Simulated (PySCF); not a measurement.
Input

```
{"job": {"kind": "nmr", "xc": "PBE0", "basis": "pcSseg-1"}, "charge": -1, "multiplicity": 1}
C     -1.599028    -1.051546    -0.006564
N     -0.643396     0.097198    -0.148522
C     -1.216359     1.377309    -0.153283
P      0.422840    -0.160090    -1.464242
C      1.706271    -0.903033    -0.347085
P      2.634911     0.174888     1.022349
H     -1.122158    -2.024466    -0.713803
H     -1.384988    -1.327635     1.274133
H     -2.660450    -0.534950    -0.420708
H     -1.721305     1.497250     0.814478
H     -0.305749     1.993027    -0.153230
H     -1.939770     1.526331    -0.924138
H      2.590934    -1.237861    -0.919775
H      1.288827    -1.780425     0.148498
H      1.570072     1.189417     1.620171
H      3.244289     1.127194    -0.039161
```

Launched as:

```sh
OMP_NUM_THREADS=1 python probes_run.py task.json out
```

Geometry: GFN2-xTB, normal-mode sample at 600 K.

All numbers below come from PySCF 2.14.0, PBE0/pcSseg-1, SCF density, gas phase, non-relativistic.

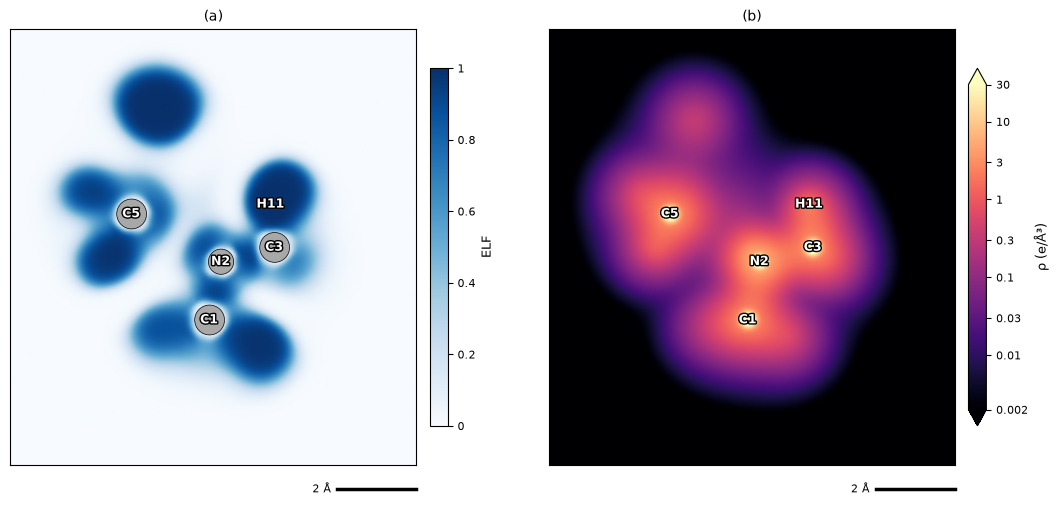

C3H10NP2 (SMILES CN(C)[P-]CP) (charge −1). (a) ELF; (b) electron density on the plane of atoms C1, N2 and C3. Grey discs cover the atomic cores in the ELF map.

**What do the fields say about this system?**

- The plane passes through C, N and H nuclei.
- C–N (1.40 Å): ρ is about 2.1 e/Å³ halfway; the ELF peaks at about 0.90 between the atoms (a covalent bond).
- C–N (1.50 Å): the density is about 1.8 e/Å³ at the midpoint; the ELF peaks at about 0.90 between the atoms; a shared electron pair.

Run time: the PBE0/pcSseg-1 NMR shielding run behind this (16 atoms in its input) took 28 s of wall time on one thread of Arm Neoverse V2, with a peak memory of 0.75 GiB. The host was shared with other jobs.
